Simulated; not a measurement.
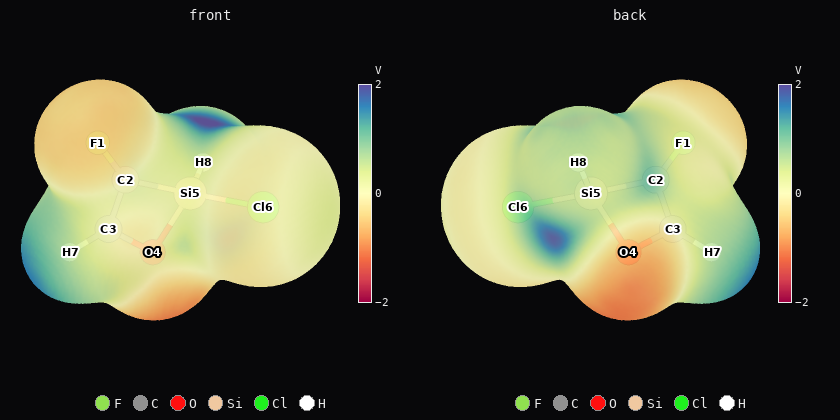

*C$_{2}$H$_{2}$ClFOSi (SMILES FC1=CO[SiH]1Cl). The molecular electrostatic potential painted on the density surface at 0.002 e/bohr³, seen from the front and from behind; the colour scale runs from red (negative) to blue (positive).*

Geometry: PBE0-D4/def2-TZVP.

Level of theory: RKS PBE0-D4/def2-TZVPP.

```xyz
8

F     0.6642   -1.3313    1.7670
C     0.3853   -0.5719    0.7206
C     1.1533   -0.2465   -0.3261
O     0.3985    0.5630   -1.1800
Si   -0.9423    0.3379   -0.1691
Cl   -1.6915    2.0666    0.5802
H     2.1682   -0.4857   -0.6227
H    -2.0435   -0.3893   -0.8256
```

**Describe the electrostatic potential map.**

The most negative region (about −1.1 V, or −25 kcal/mol for a unit charge) lies over O4, the most positive (about +1.9 V, or +44 kcal/mol for a unit charge) over Si5. Cl6 shows a σ-hole: about +0.4 V, or +9 kcal/mol for a unit charge at the tip opposite its bond, against about −0.1 V on its flanks. O4 is a likely acceptor of a hydrogen bond.

Cost: the PBE0-D4/def2-TZVPP single point behind this (8 atoms in its input) took 3.1 s of wall time on 4 threads of AMD EPYC 7B13. Command: `dft run in.yaml --threads 4 --pin off --events-out ev --progress --plain --max-ram 10444MiB`. The host was shared, so the time is rough. The program was a development build.
